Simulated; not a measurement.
# Simulated STM of Au(100)-(2x1) missing row

Wanted: filled- and empty-state images of Au(100)-(2x1) missing row.

Main program and level: unnamed code; plane-wave DFT, PBE, built-in PAW, in the first sound run; inputs show where later runs differ.

**1. The starting structure**

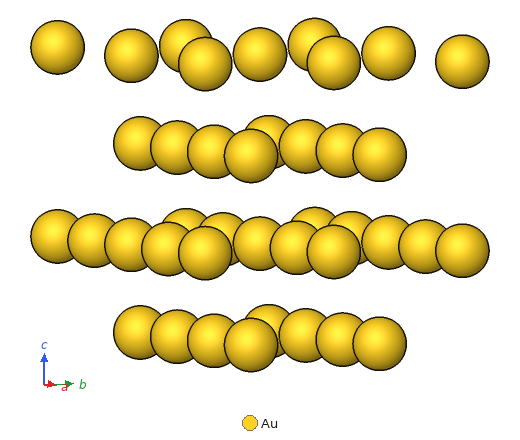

The cell as given, from the side, with the c axis up (gold yellow). 2×2×1 cells are drawn. Some periodic images of atoms are drawn too.

The cell holds 7 atoms: 7 Au. Its edges and angles: a = 5.770 Å, b = 2.885 Å, c = 23.120 Å, α = 90.0°, β = 90.0°, γ = 90.0°. Vacuum lies along c.

**2. Relaxation**

The structure is relaxed first, because levels and dipoles at a surface follow the positions of the outer atoms.

input.yaml reads:

```yaml
crystal:
  lattice:
    - [5.7699913345, 0.0, 0.0]
    - [0.0, 2.8849956672, 0.0]
    - [0.0, 0.0, 23.12]
  atoms:
    - { symbol: Au, position: [0.25, 0.5, 0.3676470588] }
    - { symbol: Au, position: [0.75, 0.5, 0.3676470588] }
    - { symbol: Au, position: [0.0, 0.0, 0.4558823529] }
    - { symbol: Au, position: [0.5, 0.0, 0.4558823529] }
    - { symbol: Au, position: [0.25, 0.5, 0.5441176471] }
    - { symbol: Au, position: [0.75, 0.5, 0.5441176471] }
    - { symbol: Au, position: [0.0, 0.0, 0.6323529412] }
kpoints:
  mp_grid: { grid: [5, 10, 1] }
hamiltonian:
  xc: pbe
scf:
  occupations: { method: fermi_dirac, width: 0.1 }
  convergence: { dr2_threshold: 1.0e-08 }
efield:
  axis: 3
  dipole_correction: true
  ramp_position: 0.97
  ramp_width: 0.06
relax:
  f_tol: 0.015
  max_steps: 90
  constraints: [{ sites: [0, 1, 2, 3] }]
output:
  write_potential: true
  write_density: true
  volumetric_format: npy
```

Started as:

```console
dft run input.yaml --threads 4 --pin off --max-ram 6144MiB --backend cpu --events-out ev --progress --plain --runs-dir out
```

Numbers of over 12 decimals in the logs are rounded to 6 here.

The log of the run:

```text
Engine: dft, x86_64-unknown-linux-gnu
Pseudopotentials: kind: paw
Pseudopotential: Au, paw, valence charge 19, recommended cutoff 420 eV (normal), Au.paw
Functional definition: PBE
  parameter kappa = 0.804
  parameter beta = 0.066725
  exchange = pbe_x(kappa = kappa, mu = beta*pi^2/3)
  correlation = pbe_c(beta = beta)
Crystal: 7 atoms, lattice volume = 384.865 Å³
Basis set: ecut = 420 eV, 7539 PW (Γ), exchange–correlation on 80×40×320 points (8 copies of the dense FFT grid, shifted against one another)
Bands: 80, of which v1, the nominal top of the filled ones, is band 67 counted from 1 (66 counted from 0)
Symmetry: 4 space group operations
Space group: Pmm2 (ITA 25), of the structure as read, at distance tolerance 7.3e-5 Å
k-points: 18 of 50
Non-local potential: Au, projectors of the file, l = 0: 3, l = 1: 2, l = 2: 2, l = 3: 1
PAW form: soft (Blöchl's): semilocal exchange-correlation on the pseudo side does not see the compensation charge
PAW one-centre angular grid: Au, 590 points (default); XC on 64 Gauss nodes
Initial density: superposition of atomic densities (neutral atoms: chi_scale 0, normalization atom), corrected by the library's trained network
Initial wavefunctions: pseudopotential atomic-orbital guess
Functional: x = pbe(κ = 0.804, μ = 0.219515), c = pbe(β = 0.066725)
SCF iter   1: F=—  HF=-92043.345000 eV  |F-HF|=—  |Δ(HF+E_count)|=         —  Δρ=2.36e-3  dr2=1.89e-1  ethr=1.77e-3  p=0.005 e·Å  D=2.50e-3 V/Å  ΔV_dip=-0.06 eV  dr2_dipole=7.02e-3  V_vac-E_F(+/−)=4.67/4.73 eV  ⟨swp⟩=8.4  Hψ=6249  notcnv=0  defer=32
efield: sawtooth ramp at fractional position 0.9700 (set: `efield.ramp_position`, or a place that a band, a saddle search or an elastic batch's reference lends), width 0.0600; the density the first Hamiltonian is built on has a dipole p = 0.005 e·Å; the dipole correction subtracts the counter field D = 2.50e-3 V/Å, which shifts the + side's vacuum level by -0.06 eV against the − side's; the planar-averaged density in the ramp window peaks in size at 1.4e-5 e/Å³
preconditioner: auto → LDOS  [metal: Δε(μ)=0.168 eV  Ē_g=8.422 eV  σ=0.100 eV  W_gap=0.39  n_scr=66 (ndim 8)  ℏωp=16.6 eV  f_vac=0.621  D(μ)=2.33/eV (n_scr^D=6)  β→1.0]
SCF iter   2: F=—  HF=-92043.359126 eV  |F-HF|=—  |Δ(HF+E_count)|=   1.41e-2  Δρ=2.27e-3  dr2=7.63e-2  ethr=1.42e-4  p=0.009 e·Å  D=4.38e-3 V/Å  ΔV_dip=-0.10 eV  dr2_dipole=1.94e-4  V_vac-E_F(+/−)=4.99/5.09 eV  ⟨swp⟩=2.1  Hψ=2508  notcnv=0  defer=70
SCF iter   3: F=—  HF=-92043.346093 eV  |F-HF|=—  |Δ(HF+E_count)|=   1.30e-2  Δρ=4.28e-4  dr2=9.12e-4  ethr=5.74e-5  p=0.007 e·Å  D=3.38e-3 V/Å  ΔV_dip=-0.08 eV  dr2_dipole=6.60e-5  V_vac-E_F(+/−)=4.93/5.01 eV  ⟨swp⟩=2.0  Hψ=2129  notcnv=0  defer=70
SCF iter   4: F=—  HF=-92043.345968 eV  |F-HF|=—  |Δ(HF+E_count)|=   1.25e-4  Δρ=1.79e-4  dr2=2.51e-4  ethr=6.86e-7  p=0.007 e·Å  D=3.52e-3 V/Å  ΔV_dip=-0.08 eV  dr2_dipole=1.51e-5  V_vac-E_F(+/−)=4.93/5.02 eV  ⟨swp⟩=3.4  Hψ=3162  notcnv=0  defer=70
SCF iter   5: F=—  HF=-92043.345933 eV  |F-HF|=—  |Δ(HF+E_count)|=   3.57e-5  Δρ=4.71e-5  dr2=1.86e-5  ethr=1.89e-7  p=0.008 e·Å  D=3.62e-3 V/Å  ΔV_dip=-0.08 eV  dr2_dipole=8.27e-7  V_vac-E_F(+/−)=4.94/5.02 eV  ⟨swp⟩=2.2  Hψ=2063  notcnv=0  defer=70
SCF iter   6: F=—  HF=-92043.345827 eV  |F-HF|=—  |Δ(HF+E_count)|=   1.06e-4  Δρ=1.63e-5  dr2=1.59e-6  ethr=1.40e-8  p=0.008 e·Å  D=3.63e-3 V/Å  ΔV_dip=-0.08 eV  dr2_dipole=2.77e-7  V_vac-E_F(+/−)=4.94/5.02 eV  ⟨swp⟩=2.1  Hψ=2138  notcnv=0  defer=70
SCF iter   7: F=—  HF=-92043.345632 eV  |F-HF|=—  |Δ(HF+E_count)|=   1.94e-4  Δρ=5.85e-6  dr2=1.20e-7  ethr=1.19e-9  p=0.008 e·Å  D=3.66e-3 V/Å  ΔV_dip=-0.08 eV  dr2_dipole=1.43e-8  V_vac-E_F(+/−)=4.94/5.02 eV  ⟨swp⟩=2.2  Hψ=2212  notcnv=0  defer=66
SCF iter   8: F=-92043.345633 eV  HF=-92043.345632 eV  |F-HF|=2.81e-8  |Δ(HF+E_count)|=   2.82e-7  Δρ=1.27e-6  dr2=7.67e-9  ethr=7.52e-12  p=0.008 e·Å  D=3.67e-3 V/Å  ΔV_dip=-0.08 eV  dr2_dipole=6.98e-10  V_vac-E_F(+/−)=4.94/5.02 eV  ⟨swp⟩=8.4  Hψ=10581  notcnv=0
SCF 1 converged in 8 iterations: F = -92043.345633 eV  dr2 = 7.67e-9
  greatest PAW one-centre occupation: 1.000 electrons in one spin orbital (limit 2), on the Au atom at site 3 (counted from 0), in its partial waves of l = 0
relax step   1: F+E_penalty+E_count = -92043.34563251 eV  Δ(F+E_penalty+E_count) = +0.000e0 eV  max|allowed force component| = 5.781e-1 eV/Å  Δτ_max = 0.0000 Å  (8 SCF iters, accepted)
Initial density: handed on by an earlier stage of this run
Initial wavefunctions: those handed on with the density
iter 1 solved again at ethr=6.13e-5 eV; its pass at ethr=3.10e-3 eV (dr2=8.15e-2 eV) is discarded
SCF iter   1: F=—  HF=-92043.422867 eV  |F-HF|=—  |Δ(HF+E_count)|=         —  Δρ=4.56e-3  dr2=9.04e-2  ethr=6.13e-5  p=0.008 e·Å  D=3.67e-3 V/Å  ΔV_dip=-0.08 eV  dr2_dipole=4.18e-3  V_vac-E_F(+/−)=4.96/5.04 eV  ⟨swp⟩=2.0  Hψ=5924  notcnv=0  defer=66
efield: sawtooth ramp at fractional position 0.9700 (set: `efield.ramp_position`, or a place that a band, a saddle search or an elastic batch's reference lends), width 0.0600; the density the first Hamiltonian is built on has a dipole p = 0.008 e·Å; the dipole correction subtracts the counter field D = 3.67e-3 V/Å, which shifts the + side's vacuum level by -0.08 eV against the − side's; the planar-averaged density in the ramp window peaks in size at 7.8e-6 e/Å³
preconditioner: auto → LDOS  [metal: Δε(μ)=0.093 eV  Ē_g=8.426 eV  σ=0.100 eV  W_gap=0.23  n_scr=66 (ndim 8)  ℏωp=16.6 eV  f_vac=0.618  D(μ)=2.29/eV (n_scr^D=6)  β→1.0]
SCF iter   2: F=—  HF=-92043.430106 eV  |F-HF|=—  |Δ(HF+E_count)|=   7.24e-3  Δρ=3.02e-3  dr2=1.13e-1  ethr=6.13e-5  p=0.015 e·Å  D=7.02e-3 V/Å  ΔV_dip=-0.16 eV  dr2_dipole=8.31e-3  V_vac-E_F(+/−)=4.86/5.03 eV  ⟨swp⟩=2.0  Hψ=2510  notcnv=0  defer=66
SCF iter   3: F=—  HF=-92043.406422 eV  |F-HF|=—  |Δ(HF+E_count)|=   2.37e-2  Δρ=6.23e-4  dr2=1.88e-3  ethr=6.13e-5  p=0.011 e·Å  D=5.25e-3 V/Å  ΔV_dip=-0.12 eV  dr2_dipole=5.61e-5  V_vac-E_F(+/−)=4.91/5.03 eV  ⟨swp⟩=2.0  Hψ=2453  notcnv=0  defer=66
SCF iter   4: F=—  HF=-92043.406268 eV  |F-HF|=—  |Δ(HF+E_count)|=   1.54e-4  Δρ=2.46e-4  dr2=4.43e-4  ethr=1.41e-6  p=0.012 e·Å  D=5.43e-3 V/Å  ΔV_dip=-0.13 eV  dr2_dipole=5.44e-6  V_vac-E_F(+/−)=4.91/5.03 eV  ⟨swp⟩=2.6  Hψ=2711  notcnv=0  defer=66
SCF iter   5: F=—  HF=-92043.406174 eV  |F-HF|=—  |Δ(HF+E_count)|=   9.39e-5  Δρ=6.08e-5  dr2=2.63e-5  ethr=3.33e-7  p=0.011 e·Å  D=5.30e-3 V/Å  ΔV_dip=-0.12 eV  dr2_dipole=5.73e-7  V_vac-E_F(+/−)=4.91/5.03 eV  ⟨swp⟩=2.1  Hψ=2121  notcnv=0  defer=66
[...]
SCF iter   3: F=—  HF=-92043.423825 eV  |F-HF|=—  |Δ(HF+E_count)|=   4.16e-3  Δρ=2.78e-4  dr2=3.34e-4  ethr=1.08e-5  p=0.011 e·Å  D=5.00e-3 V/Å  ΔV_dip=-0.12 eV  dr2_dipole=6.72e-6  V_vac-E_F(+/−)=4.91/5.03 eV  ⟨swp⟩=2.0  Hψ=2356  notcnv=0  defer=72
SCF iter   4: F=—  HF=-92043.423772 eV  |F-HF|=—  |Δ(HF+E_count)|=   5.29e-5  Δρ=1.03e-4  dr2=8.48e-5  ethr=2.51e-7  p=0.011 e·Å  D=4.94e-3 V/Å  ΔV_dip=-0.11 eV  dr2_dipole=1.03e-6  V_vac-E_F(+/−)=4.91/5.03 eV  ⟨swp⟩=3.0  Hψ=2845  notcnv=0  defer=72
SCF iter   5: F=—  HF=-92043.423722 eV  |F-HF|=—  |Δ(HF+E_count)|=   5.00e-5  Δρ=3.25e-5  dr2=7.54e-6  ethr=6.37e-8  p=0.011 e·Å  D=4.99e-3 V/Å  ΔV_dip=-0.12 eV  dr2_dipole=1.70e-7  V_vac-E_F(+/−)=4.91/5.03 eV  ⟨swp⟩=2.0  Hψ=2047  notcnv=0  defer=72
SCF iter   6: F=—  HF=-92043.423475 eV  |F-HF|=—  |Δ(HF+E_count)|=   2.47e-4  Δρ=8.12e-6  dr2=4.92e-7  ethr=5.67e-9  p=0.011 e·Å  D=4.99e-3 V/Å  ΔV_dip=-0.12 eV  dr2_dipole=4.87e-8  V_vac-E_F(+/−)=4.91/5.03 eV  ⟨swp⟩=2.0  Hψ=2098  notcnv=0  defer=72
SCF iter   7: F=—  HF=-92043.423475 eV  |F-HF|=—  |Δ(HF+E_count)|=   2.35e-7  Δρ=2.76e-6  dr2=2.68e-8  ethr=3.70e-10  p=0.011 e·Å  D=4.99e-3 V/Å  ΔV_dip=-0.12 eV  dr2_dipole=4.57e-10  V_vac-E_F(+/−)=4.91/5.03 eV  ⟨swp⟩=2.0  Hψ=2066  notcnv=0  defer=72
SCF iter   8: F=-92043.423475 eV  HF=-92043.423475 eV  |F-HF|=8.70e-9  |Δ(HF+E_count)|=   8.59e-8  Δρ=8.47e-7  dr2=2.67e-9  ethr=7.52e-12  p=0.011 e·Å  D=4.98e-3 V/Å  ΔV_dip=-0.12 eV  dr2_dipole=5.95e-12  V_vac-E_F(+/−)=4.91/5.03 eV  ⟨swp⟩=10.0  Hψ=9953  notcnv=0
SCF 3 converged in 8 iterations: F = -92043.423475 eV  dr2 = 2.67e-9
relax step   3: F+E_penalty+E_count = -92043.42347487 eV  Δ(F+E_penalty+E_count) = -1.763e-2 eV  max|allowed force component| = 2.691e-2 eV/Å  Δτ_max = 0.0731 Å  (8 SCF iters, accepted)
[...]
relax step   4: F+E_penalty+E_count = -92043.42350380 eV  Δ(F+E_penalty+E_count) = -2.893e-5 eV  max|allowed force component| = 3.073e-2 eV/Å  Δτ_max = 0.0088 Å  (6 SCF iters, accepted)
SCF iter   1: F=—  HF=-92043.423901 eV  |F-HF|=—  |Δ(HF+E_count)|=         —  Δρ=9.54e-5  dr2=4.41e-5  ethr=3.31e-7  p=0.011 e·Å  D=5.10e-3 V/Å  ΔV_dip=-0.12 eV  dr2_dipole=5.51e-6  V_vac-E_F(+/−)=4.91/5.03 eV  ⟨swp⟩=3.0  Hψ=3058  notcnv=0  defer=72
efield: sawtooth ramp at fractional position 0.9700 (set: `efield.ramp_position`, or a place that a band, a saddle search or an elastic batch's reference lends), width 0.0600; the density the first Hamiltonian is built on has a dipole p = 0.011 e·Å; the dipole correction subtracts the counter field D = 5.10e-3 V/Å, which shifts the + side's vacuum level by -0.12 eV against the − side's; the planar-averaged density in the ramp window peaks in size at 1.2e-5 e/Å³
preconditioner: auto → LDOS  [metal: Δε(μ)=0.128 eV  Ē_g=8.455 eV  σ=0.100 eV  W_gap=0.31  n_scr=66 (ndim 8)  ℏωp=16.6 eV  f_vac=0.620  D(μ)=2.32/eV (n_scr^D=6)  β→1.0]
SCF iter   2: F=—  HF=-92043.423878 eV  |F-HF|=—  |Δ(HF+E_count)|=   2.34e-5  Δρ=4.95e-5  dr2=2.79e-5  ethr=3.32e-8  p=0.011 e·Å  D=5.00e-3 V/Å  ΔV_dip=-0.12 eV  dr2_dipole=2.40e-6  V_vac-E_F(+/−)=4.91/5.03 eV  ⟨swp⟩=2.1  Hψ=2629  notcnv=0  defer=72
SCF iter   3: F=—  HF=-92043.423870 eV  |F-HF|=—  |Δ(HF+E_count)|=   7.86e-6  Δρ=1.40e-5  dr2=1.16e-6  ethr=2.10e-8  p=0.011 e·Å  D=5.04e-3 V/Å  ΔV_dip=-0.12 eV  dr2_dipole=3.26e-9  V_vac-E_F(+/−)=4.91/5.03 eV  ⟨swp⟩=2.0  Hψ=2172  notcnv=0  defer=72
SCF iter   4: F=—  HF=-92043.423622 eV  |F-HF|=—  |Δ(HF+E_count)|=   2.48e-4  Δρ=3.51e-6  dr2=5.50e-8  ethr=8.74e-10  p=0.011 e·Å  D=5.04e-3 V/Å  ΔV_dip=-0.12 eV  dr2_dipole=4.84e-10  V_vac-E_F(+/−)=4.91/5.03 eV  ⟨swp⟩=3.1  Hψ=2550  notcnv=0  defer=72
SCF iter   5: F=-92043.423622 eV  HF=-92043.423622 eV  |F-HF|=4.44e-9  |Δ(HF+E_count)|=   6.58e-9  Δρ=9.56e-7  dr2=3.99e-9  ethr=7.52e-12  p=0.011 e·Å  D=5.04e-3 V/Å  ΔV_dip=-0.12 eV  dr2_dipole=1.96e-10  V_vac-E_F(+/−)=4.91/5.03 eV  ⟨swp⟩=10.0  Hψ=9960  notcnv=0
SCF 5 converged in 5 iterations: F = -92043.423622 eV  dr2 = 3.99e-9
relax step   5: F+E_penalty+E_count = -92043.42362171 eV  Δ(F+E_penalty+E_count) = -1.179e-4 eV  max|allowed force component| = 2.325e-4 eV/Å  Δτ_max = 0.0037 Å  (5 SCF iters, accepted)
NSCF: frozen V_eff on 18 k-points
the band table was solved once a step of the walk had ended and its energy, with any forces and stress, was formed, with the checks that follow a solve (7760 applications of the Hamiltonian). They found nothing against the state; the energy, forces and stress were not computed again (output.eigenvalues in the input reference)
WARN: The output density's exchange-correlation potential varies sharply where the density is thin. Do not read a vacuum level from v_tot or v_xc, or from such a field of the output density. On a cell that repeats whose density bears no net charge and no dipole along the vacuum's axis use v_es (v_loc + v_h of the components); under efield.dipole_correction with no amplitude use v_es + v_field, which holds any externa [...]
SCF converged after 5 iterations
Free energy (F): -92043.423622 eV
Harris-Foulkes:  -92043.423622 eV  (|F-HF|=4.44e-9)
Internal energy: -92043.348233 eV  (E = F + TS)
E sigma→0 (E₀):  -92043.385927 eV
Entropy (-TS):   -0.075389 eV (-10.770 meV/atom)
Fermi energy:    2.912092 eV
Dipole field:    D = 0.005055 V/Å  (p = 0.010752 e·Å, saw-weighted, corrected)
Work function:   Φ+ = 4.9089 eV   Φ− = 5.0257 eV
Levels:          The Fermi level and band energies are counted from a zero that moves with the ramp; work functions are not
--- Per-component energies (eV) ---
  E_band       = -3746.049947
  E_kinetic    = 4230.421249
  E_local      = -184048.595995  (includes V_loc(G=0)·N_el)
  E_nonlocal   = 521.341109
  E_hartree    = 90002.188477
  E_xc         = -1591.029949
  E_vxc        = -1919.337155  (∫ρ·V_xc dr)
  E_paw        = -67948.830056  (= ΣΔE_a)
  E_vpaw       = -2534.525525  (= ΣTr[D̂ρ^β])
  E_aug_tail   = 0.010144  (compensation charges beyond the density's cutoff)
  E_efield     = 0.000027  (sawtooth field / dipole correction)
  E_vefield    = 0.271343  (∫n·V_field dr)
  E_ewald      = 66791.146762
  E_smearing   = -0.075389  (= −TS)
  E_closure    = 0.000000  (closes the sum)
  Σ components = -92043.423622   (vs F -92043.423622, Δ=0.00e0)
--- Forces (eV/Å), atoms counted from 1 ---
  atom   1  Au    -0.01833900     0.00000000    -0.34259805
  atom   2  Au     0.01833900    -0.00000000    -0.34259805
  atom   3  Au     0.00000000    -0.00000000     0.24676037
  atom   4  Au     0.00000000     0.00000000     0.43834811
  atom   5  Au    -0.00023254    -0.00000000    -0.00000756
  atom   6  Au     0.00023254     0.00000000    -0.00000756
  atom   7  Au     0.00000000     0.00000000     0.00013548
  max |Σ_I F_I| component: 3.27e-5 eV/Å
--- Band table (eV; the first three rows and the last of 18) ---
  k-point 0: bands = [... 63 lower, 1.1298, 1.1930, 1.2568, 2.6660, 2.8664, 3.0681, 3.3029, 4.3704, ... 9 higher]
  k-point 1: bands = [... 63 lower, 1.0430, 1.2221, 1.2463, 2.9947, 3.1288, 3.3562, 3.8537, 4.6208, ... 9 higher]
  k-point 2: bands = [... 63 lower, 1.0751, 1.2509, 1.7532, 3.5213, 3.6297, 4.0955, 5.0797, 5.1246, ... 9 higher]
  k-point 17: bands = [... 63 lower, 3.5870, 3.5963, 4.0553, 4.2026, 4.7435, 4.7555, 5.6493, 5.9907, ... 9 higher]
--- Relaxed structure (5 steps of the walk, 5 accepted, 0 SCFs on fresh bases) ---
  F+E_penalty+E_count = -92043.42362171 eV   max|allowed force component| = 2.325e-4 eV/Å
  atoms:
    - { symbol: Au, position: [0.25, 0.500000, 0.367647] }
    - { symbol: Au, position: [0.75, 0.500000, 0.367647] }
    - { symbol: Au, position: [0.0, 0.0, 0.4558823529] }
    - { symbol: Au, position: [0.5, 0.0, 0.4558823529] }
    - { symbol: Au, position: [0.258660, 0.500000, 0.549121] }
    - { symbol: Au, position: [0.741340, 0.500000, 0.549121] }
    - { symbol: Au, position: [0, 0, 0.632529] }
```

Run time: 41 s. Hardware: 4 threads of Intel Xeon at 2.80GHz (Skylake/Cascade Lake), shared host; peak memory 1.1 GiB.

Step by step:

| step | energy less that of the first step (eV) | largest force component (eV/Å) |
| --- | --- | --- |
| 1 | 0.0000 | 0.5781 |
| 2 | -0.0602 | 0.2026 |
| 3 | -0.0778 | 0.0269 |
| 4 | -0.0779 | 0.0307 |
| 5 | -0.0780 | 0.0002 |

The run keeps the 4 symmetry operations that it works with, so distortions that break them were not tested.

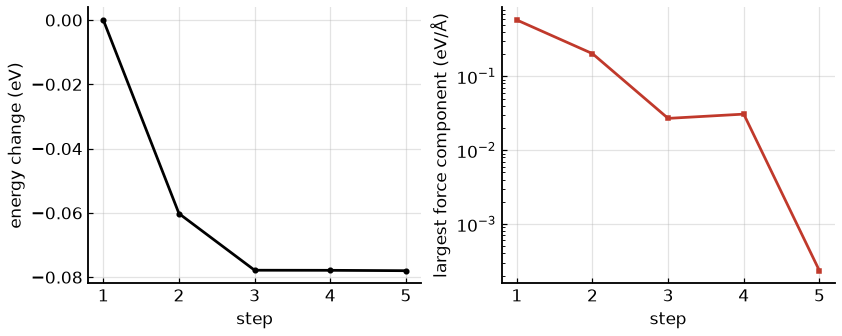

Energy and largest force along the relaxation.

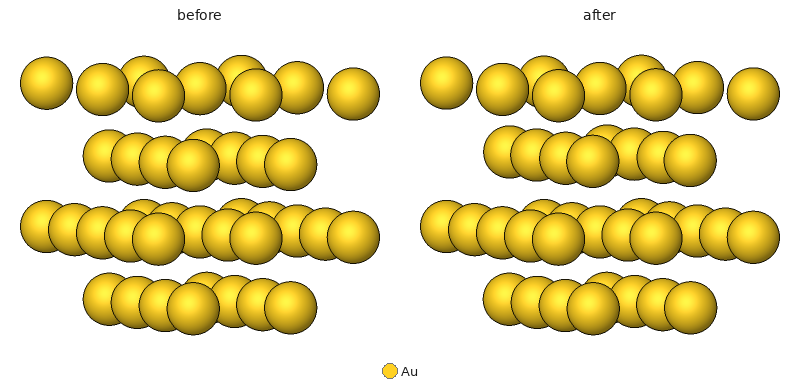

Before and after, at one scale.

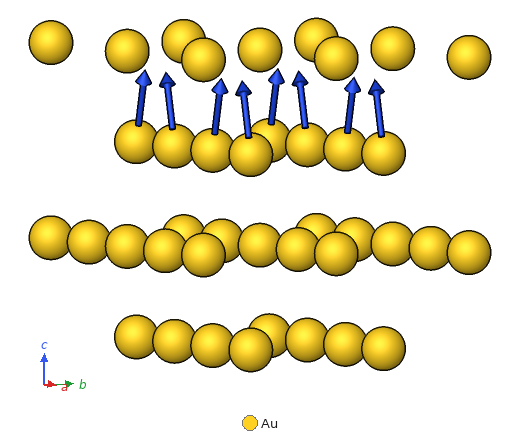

Displacements in the relaxation, exaggerated; the longest in the cell stands for 0.13 Å. 2×2×1 cells are drawn. Some periodic images of atoms are drawn too.

The atoms that moved most (Å):

| atom | dx | dy | dz | length |
| --- | --- | --- | --- | --- |
| Au5 | 0.050 | 0.000 | 0.116 | 0.126 |
| Au6 | -0.050 | 0.000 | 0.116 | 0.126 |

Numbers from this step:

- energy at zero smearing: -92043.3859 eV
- work function, upper face: 4.909 eV
- work function, lower face: 5.026 eV
- dipole along the normal: 0.01075 e·Å
- step between the vacuum levels: -0.1169 eV

The relaxation took 5 steps and lowered the energy by 0.078 eV; the largest force on the free atoms ends at 2.3e-4 eV/Å.

The work function of the upper face is 4.91 eV.

[end of part 1 of 3]

[Logs are printed without paths, hosts, clocks, repeated set-up lines and the standing remarks that a program may print on its own settings, such as how far it seeks lower states.]

[Hosts, paths, dates, database ids (printed as entryN), source tags and the programs' standing remarks are cut or masked in the printed files.]
